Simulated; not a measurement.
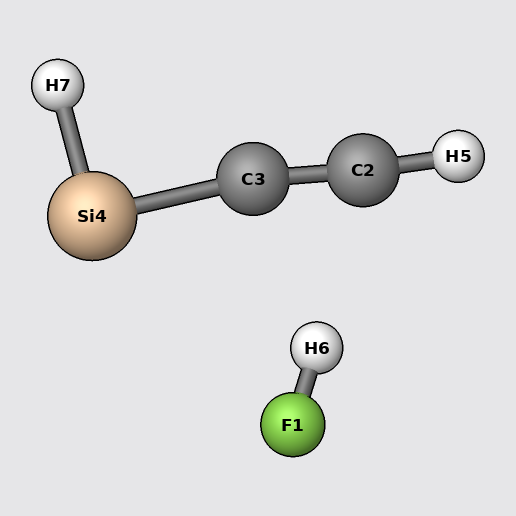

The questions are on Mulliken charges. Computed geometry: PBE-D4/def2-SVP optimisation. No frequency run is at hand to confirm it as a minimum. Level of theory: RKS PBE-D4/def2-SVP.

Give the Mulliken charges atom by atom.

| atom | value (e) |
| --- | --- |
| F1 | −0.24 |
| C2 | −0.21 |
| C3 | −0.04 |
| Si4 | 0.28 |
| H5 | 0.05 |
| H6 | 0.22 |
| H7 | −0.07 |

Mulliken values depend strongly on the basis set and can even reverse the polarity of a bond.

Cost: the run behind this (7 atoms in its input) took 35 s of wall time on 2 threads of AMD EPYC 7R13. The host was shared with other jobs. The program was a development build.
